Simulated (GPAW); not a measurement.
# Charge redistribution in Ag₃SI

Ag₃SI in the cubic space group Pm3̄m, a = 4.991 Å. Plotted is the PBE density from GPAW (a 450 eV cutoff and 4 × 4 × 4 k-points) minus the superposed densities of free spherical atoms, in a plane that holds the shortest Ag–S distance. The geometry is the one relaxed with PBE. Green marks more electrons than in the free atoms, pink fewer; grey discs hide the 0.65 Å about each nucleus in or near the plane.

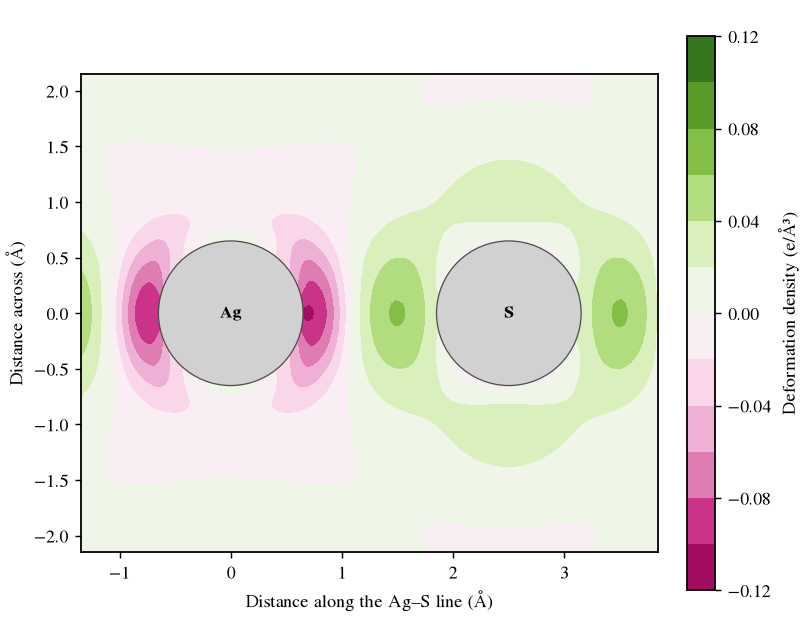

Ag and S are 2.50 Å apart. Along the line between them the deformation density peaks 1.00 Å from S, at 0.069 e/Å³; halfway it is 0.044 e/Å³. In this plane S sits in a shell of extra electrons and Ag in one of missing electrons. Counted over the region closer to an atom than to any other, the charges are S −0.33 e, I −0.20 e and Ag +0.18 e (positive where electrons were lost). Charges counted in this way are much smaller than oxidation numbers. The structure is taken as given: this run doesn't tell whether it is the form that the compound takes at room conditions.

Values given without a source come from calculations.

Cost of the run (GPAW, SCF and density, PBE, Ag3SI, 5 atoms, k-mesh 4×4×4, cutoff 450 eV): 8.2 s of wall time on 4 MPI ranks of Arm Neoverse V2, shared host.
